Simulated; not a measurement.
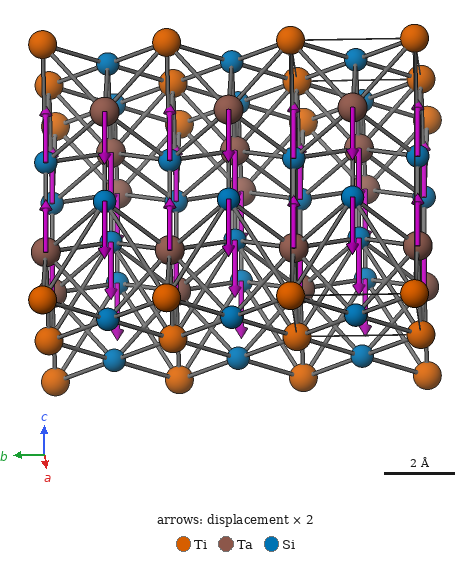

This is a relaxation of solid Ta2TiSi3 (a generated structure, set up in P-4m2). The starting structure is drawn; purple arrows show the displacements (the part carried along by the change of the cell is left out), 2 times their true length.

Style: ball-and-stick. Shown: the cell of the calculation, repeated 2 × 3 × 1 with one cell outlined, from a free direction.

Computed with an electronic-structure code, DFT PBE, scalar-relativistic, plane waves, PAW. Set-up: plane-wave cutoff 420 eV; k-point mesh 10 × 10 × 6; occupations gaussian; smearing width 0.1 eV; no spin polarisation; cell and atoms relaxed; force threshold 0.01 eV/Å; at most 80 steps.

### What did the optimiser do to the structure, and how much energy did it gain?

The largest moves relative to the cell, 0.89 Å, are those of Si atoms. Largest moves by element: Si 0.89 Å, Ta 0.82 Å. Ti stays in place. The drawn cell changes as follows: a = b 3.580 → 3.512 Å (−1.9 %), c 7.803 → 7.405 Å (−5.1 %); the volume changes by −8.7 %. Near-neighbour distances that change, for instance: Ta–Ta 4.427 → 3.076 Å, Si–Ti 3.474 → 2.616 Å, Si–Si 3.474 → 2.616 Å, Ta–Ti 2.749 → 3.301 Å. New near contacts form, among them: Ta–Ta (4.43 → 3.08 Å). Bond angles that change, for instance: Ta–Si–Ta 109.4° → 71.0°. The space group stays P-4m2 (No. 115). Over 11 accepted moves (12 points after the start) the energy falls by 2.818 eV per cell of the calculation. The largest force component goes from 0.17 to 0.0038 eV/Å. The pressure goes from 0.02 to −0.01 GPa. At 1 point the geometry stayed and the basis and grid were re-selected for the new cell (energy shift of 1.4 meV per cell of the calculation at most each time). The run took 5.9 min on 1 thread of Arm Neoverse V1, with other jobs on the host, peak memory 0.49 GiB.
